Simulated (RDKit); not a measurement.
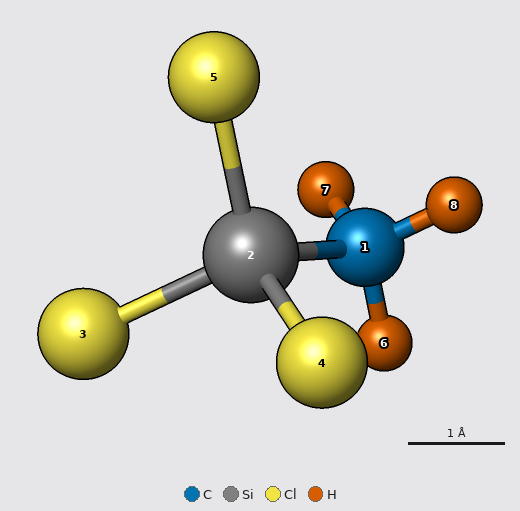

**Figure 1.** The starting structure (ball-and-stick view, seen at a tilt; atoms are numbered from 1 in the order of the input). Bond lengths as drawn: Cl–Si 2.04 Å, C–H 1.09 Å and C–Si 1.84 Å.

Geometry relaxation, with input and output: CH3Cl3Si

CH3Cl3Si, SMILES C[Si](Cl)(Cl)Cl, computed with MMFF94 (RDKit 2026.09.1).

The geometry comes from this level: PBE0-D4/def2-TZVP.

Input file (run.py)
```python
import json
import numpy as np
from rdkit import Chem
from rdkit.Chem import AllChem

m = Chem.MolFromMolFile("mol.sdf", removeHs=False)
symbols = [a.GetSymbol() for a in m.GetAtoms()]
start = m.GetConformer().GetPositions().copy()

props = AllChem.MMFFGetMoleculeProperties(m, mmffVariant="MMFF94")
ff = AllChem.MMFFGetMoleculeForceField(m, props)
e0 = ff.CalcEnergy()
print(f"start   E = {e0:.5f} kcal/mol")
path, flag, n = [], 1, 0
while flag and n < 2000:
    flag = ff.Minimize(maxIts=20, forceTol=0.0001)
    n += 20
    path.append((n, ff.CalcEnergy(), m.GetConformer().GetPositions().tolist()))
    print(f"{n:5d}   E = {path[-1][1]:.5f} kcal/mol")
print("converged" if flag == 0 else "iteration limit reached")
final = m.GetConformer().GetPositions()
for a, p in zip(symbols, final):
    print(f"{a:<2} {p[0]:11.5f} {p[1]:11.5f} {p[2]:11.5f}")
print(f"energy gained {e0 - path[-1][1]:.4f} kcal/mol")
json.dump(dict(symbols=symbols, start=start.tolist(), start_energy=e0, energy=path[-1][1], final=final.tolist(), path=path, success=flag == 0), open("results.json", "w"))
```

File mol.sdf
```

     RDKit          3D

  8  7  0  0  0  0  0  0  0  0999 V2000
   -0.7289   -0.2796    0.6861 C   0  0  0  0  0  0  0  0  0  0  0  0
    0.5689    0.1979   -0.5287 Si  0  0  0  0  0  4  0  0  0  0  0  0
    2.3604   -0.6400   -0.0336 Cl  0  0  0  0  0  0  0  0  0  0  0  0
    0.0659   -0.4295   -2.4022 Cl  0  0  0  0  0  0  0  0  0  0  0  0
    0.8012    2.2230   -0.5738 Cl  0  0  0  0  0  0  0  0  0  0  0  0
   -0.8445   -1.3652    0.7008 H   0  0  0  0  0  0  0  0  0  0  0  0
   -0.4483    0.0611    1.6848 H   0  0  0  0  0  0  0  0  0  0  0  0
   -1.6826    0.1752    0.4108 H   0  0  0  0  0  0  0  0  0  0  0  0
  2  1  1  0
  3  2  1  0
  4  2  1  0
  5  2  1  0
  6  1  1  0
  7  1  1  0
  8  1  1  0
M  END
$$$$
```

Run as:
```bash
python run.py
```

What the program printed
```
start   E = 0.83157 kcal/mol
   20   E = 0.49840 kcal/mol
   40   E = 0.49837 kcal/mol
converged
C     -0.72826    -0.27932     0.68549
Si     0.56096     0.19502    -0.52128
Cl     2.37237    -0.62265    -0.06403
Cl     0.09789    -0.41367    -2.41177
Cl     0.82713     2.21540    -0.59931
H     -0.86628    -1.36474     0.72258
H     -0.47380     0.05019     1.69802
H     -1.69790     0.16267     0.43450
energy gained 0.3332 kcal/mol
```

Trajectory as extended XYZ (Å, eV, eV/Å), 2 frames, from step=20 to step=40
```
8
Properties=species:S:1:pos:R:3 step=20 energy=0.02161
C    -0.7283   -0.2792    0.6855
Si    0.5611    0.1948   -0.5212
Cl    2.3726   -0.6227   -0.0640
Cl    0.0978   -0.4136   -2.4118
Cl    0.8270    2.2152   -0.5994
H    -0.8661   -1.3646    0.7223
H    -0.4739    0.0503    1.6980
H    -1.6981    0.1627    0.4348
8
Properties=species:S:1:pos:R:3 step=40 energy=0.02161
C    -0.7283   -0.2793    0.6855
Si    0.5610    0.1950   -0.5213
Cl    2.3724   -0.6227   -0.0640
Cl    0.0979   -0.4137   -2.4118
Cl    0.8271    2.2154   -0.5993
H    -0.8663   -1.3647    0.7226
H    -0.4738    0.0502    1.6980
H    -1.6979    0.1627    0.4345
```

Results in brief

```tsv
quantity	value
outcome	converged
total energy	0.000794 hartree
hardware	1 thread of Intel Xeon @ 2.50GHz (Skylake/Cascade Lake), 12 GiB of memory available, shared host
peak memory	0.074 GiB
```

Run time: the RDKit run behind this (8 atoms in its input) took 0.26 s (wall time) on one thread of Intel Xeon Platinum 8175M (Skylake/Cascade Lake). The machine was shared, so the time is rough.
